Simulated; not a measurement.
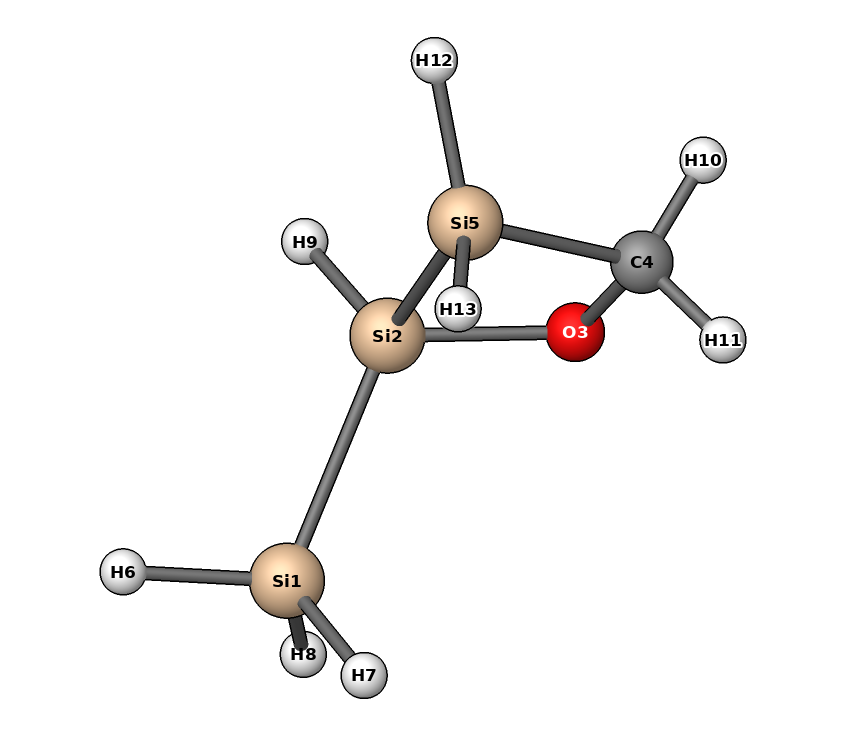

The questions are on Mulliken charges. The computed structure is the end point of a PBE0-D4/def2-TZVP optimisation. No frequency run is at hand to confirm it as a minimum. Level of theory: RKS r2SCAN-D4/def2-TZVPP.

List the Mulliken charges.

```tsv
atom	value (e)
Si1	0.16
Si2	0.37
O3	−0.40
C4	0.01
Si5	0.14
H6	−0.06
H7	−0.06
H8	−0.06
H9	−0.10
H10	0.07
H11	0.06
H12	−0.06
H13	−0.06
```

Mulliken values depend strongly on the basis set and can even reverse the polarity of a bond.

A run of the r2SCAN-D4/def2-TZVPP single point behind this (13 atoms in its input) needed 7 s on 4 threads of Arm Neoverse V1. The host was shared, and the program was a development build.
